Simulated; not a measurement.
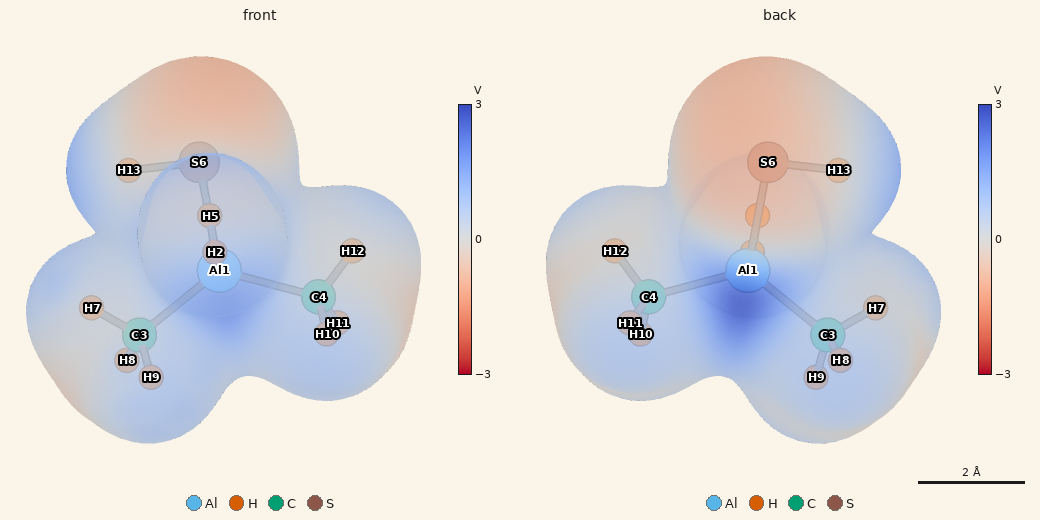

*C$_{2}$H$_{7}$AlS···H$_{2}$. The electrostatic potential painted on the density surface at 0.002 e/bohr³, seen from the front and from behind; the colour scale runs from red (negative) to blue (positive).*

The product side of a reaction path; geometry: PBE0-D4/def2-TZVP.

Theory: RKS PBE0-D4/def2-TZVPP.

```xyz
13

Al   -0.2828    0.3308    0.1057
H     1.9277   -0.2550   -1.0948
C     0.2840   -0.8793    1.5270
C    -1.2293   -0.2099   -1.5092
H     1.9656    0.4904   -1.0063
S    -0.0600    2.5021    0.4052
H     1.1701   -0.5155    2.0539
H    -0.5107   -0.9882    2.2731
H     0.5044   -1.8806    1.1457
H    -0.8561   -1.1599   -1.9030
H    -2.2950   -0.3502   -1.2976
H    -1.1546    0.5387   -2.3020
H     0.5366    2.3766    1.6025
```

Describe the electrostatic potential map.

Answer. The most negative region (about −0.9 V) lies over S6, the most positive (about +2.3 V) over Al1.

Timing: the PBE0-D4/def2-TZVPP run behind this (13 atoms in its input) took 3.3 s of wall time on 4 threads of Arm Neoverse V1. The command was `dft run in.yaml --threads 4 --pin off --events-out ev --progress --plain --max-ram 9574MiB`. The host was shared, and the program was a development build.
